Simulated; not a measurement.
**Al2C3: one candidate of a structure search**

The task: take a trial cell of Al2C3 to zero force and stress.

Computed with an electronic-structure code (DFT PBE, scalar-relativistic, plane waves, PAW, unless a step's input says otherwise).

### Step 1. Starting point

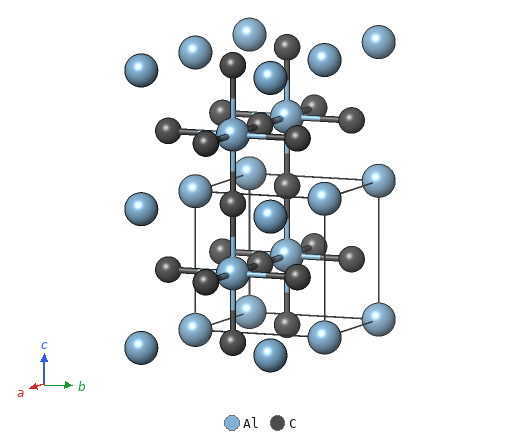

The starting structure, seen slightly off an axis (aluminium light blue, carbon dark grey). 2×1×2 cells are drawn. Atoms on the faces are drawn again on the opposite ones.

Structure file:

```
Al C
1.0
     4.40424    0.00000    0.00000
     0.00000    4.40424    0.00000
     0.00000    0.00000    4.40424
Al C
2 3
Cartesian
  2.2021 2.2021 2.2021
  0.0000 0.0000 0.0000
  0.0000 2.2021 2.2021
  2.2021 0.0000 2.2021
  2.2021 2.2021 0.0000
```

The cell is invented: random cell by space group and Wyckoff sites (Pm-3m, No. 221). The dimensions are guesses.

### Step 2. Probe: one point on a coarse mesh

File input.yaml:

```yaml
crystal:
  lattice:
    - [4.40424009, 0.0, 0.0]
    - [0.0, 4.40424009, 0.0]
    - [0.0, 0.0, 4.40424009]
  atoms:
    - { symbol: Al, position: [0.5, 0.5, 0.5] }
    - { symbol: Al, position: [0.0, 0.0, 0.0] }
    - { symbol: C, position: [0.0, 0.5, 0.5] }
    - { symbol: C, position: [0.5, 0.0, 0.5] }
    - { symbol: C, position: [0.5, 0.5, 0.0] }
basis:
  ecutwfc: 420
kpoints:
  mp_grid: { grid: [4, 4, 4] }
hamiltonian:
  xc: pbe
scf:
  occupations: { method: gaussian, width: 0.1 }
  lower_state_search: "off"
output:
  forces: true
  stress: true
  eigenvalues: true
```

Command:

```sh
$ dft run input.yaml --threads 1 --pin off --max-ram 2560MiB --backend cpu --events-out ev --progress --plain --runs-dir out
```

Standard output, cut to the lines that bear on the results:

```text
Warning: RAYON_NUM_THREADS=1 ignored (pool sized by the plan → 1); use --threads N
[...]
Pseudopotentials: kind: paw
Pseudopotential: Al, paw, valence charge 3, recommended cutoff 420 eV (normal), Al.paw
Pseudopotential: C, paw, valence charge 4, recommended cutoff 420 eV (normal), C.paw
Functional definition: PBE
[...]
Crystal: 5 atoms, lattice volume = 85.431 Å³
Basis set: ecut = 420 eV, 1743 PW (Γ), exchange–correlation on 60×60×60 points (8 copies of the dense FFT grid, shifted against one another)
Bands: 14, of which v1, the nominal top of the filled ones, is band 9 counted from 1 (8 counted from 0)
Symmetry: 48 space group operations
Space group: Pm-3m (ITA 221), of the structure as read, at distance tolerance 4.4e-5 Å
[...]
Entropy (-TS):   -0.024517 eV (-4.903 meV/atom)
Fermi energy:    3.597177 eV
[...]
--- Forces (eV/Å), atoms counted from 1 ---
  atom   1  Al     0.00000000    -0.00000000    -0.00000000
  atom   2  Al    -0.00000000    -0.00000000    -0.00000000
  atom   3  C      0.00000000     0.00000000     0.00000000
  atom   4  C      0.00000000    -0.00000000     0.00000000
  atom   5  C      0.00000000     0.00000000     0.00000000
[...]
--- Stress (GPa, compression-positive) ---
      -20.424142       0.000000      -0.000000
       -0.000000     -20.424142       0.000000
       -0.000000       0.000000     -20.424142
  P = ⅓ Tr σ = -20.4241 GPa (-204.241 kbar)
--- Band table (eV; the first three rows and the last of 10) ---
  k-point 0: bands = ["-8.0334", "-4.4908", "-4.4908", "0.0119", "0.0119", "0.0119", "1.1681", "4.1750", "4.1750", "4.1750", "4.1770", "4.1770", "4.1770", "7.8971"]
[...]
```

It took 1.5 s on 1 thread of Intel Xeon at 2.70GHz, shared host; peak memory 0.31 GiB.

From the probe: pressure -20.4 GPa, largest force 0.00 eV/Å, gap on this mesh none (metal). A cheap, loose relaxation comes first.

### Step 3. Spin check on a coarse mesh

input.yaml, as its differences from that of step 2:

```diff
@@ -8,5 +8,5 @@
     - { symbol: Al, position: [0.0, 0.0, 0.0] }
-    - { symbol: C, position: [0.0, 0.5, 0.5] }
-    - { symbol: C, position: [0.5, 0.0, 0.5] }
-    - { symbol: C, position: [0.5, 0.5, 0.0] }
+    - { symbol: C, position: [0.0, 0.5, 0.5], spin: 1.0 }
+    - { symbol: C, position: [0.5, 0.0, 0.5], spin: 1.0 }
+    - { symbol: C, position: [0.5, 0.5, 0.0], spin: 1.0 }
 basis:
@@ -24 +24,4 @@
   eigenvalues: true
+  populations: true
+magnetization:
+  spin_polarized: true
```

Command:

```sh
$ dft run input.yaml --threads 1 --pin off --max-ram 2560MiB --backend cpu --events-out ev --progress --plain --runs-dir out
```

Standard output, cut to the lines that bear on the results:

```text
[...]
SCF converged after 28 iterations
Magnetization: 0.0792 μB (9.0396 up, 8.9604 down)
Absolute magnetization: 0.0803 μB (∫|ρ↑−ρ↓|, with the PAW one-centre terms)
Spin contamination: 0.0001 ħ² per cell (⟨S²⟩ above its minimum at these occupations)
[...]
  k-point 0 ↑: bands = ["-8.0455", "-4.5083", "-4.5083", "0.0032", "0.0032", "0.0032", "1.1679", "4.1533", "4.1533", "4.1533", "4.1646", "4.1646", "4.1646", "7.8899", "9.4641", "9.4641"]
[...]
--- Löwdin populations: 5 sites ---
  site symbol       q [e]    m [muB]
     0     Al      2.3086    -0.0022
     1     Al      2.3687    -0.0001
     2      C      4.4007     0.0268
     3      C      4.4007     0.0268
     4      C      4.4007     0.0268
  spilling = 0.006705 (of n_electrons = 18.000000)
```

It took 11 s on 1 thread of Intel Xeon at 2.70GHz, shared host; peak memory 0.33 GiB.

By site:

| atom | Löwdin electrons |
| --- | --- |
| Al1 | 2.31 |
| Al2 | 2.37 |
| C3 | 4.40 |
| C4 | 4.40 |
| C5 | 4.40 |

The same cell is solved with trial moments on C. The largest site moment that stays is 0.02 μB and the cell's total 0.08 μB. The workflow keeps spin only above 0.25 μB on a site, so the next run goes without spin.

[end of part 1 of 3]
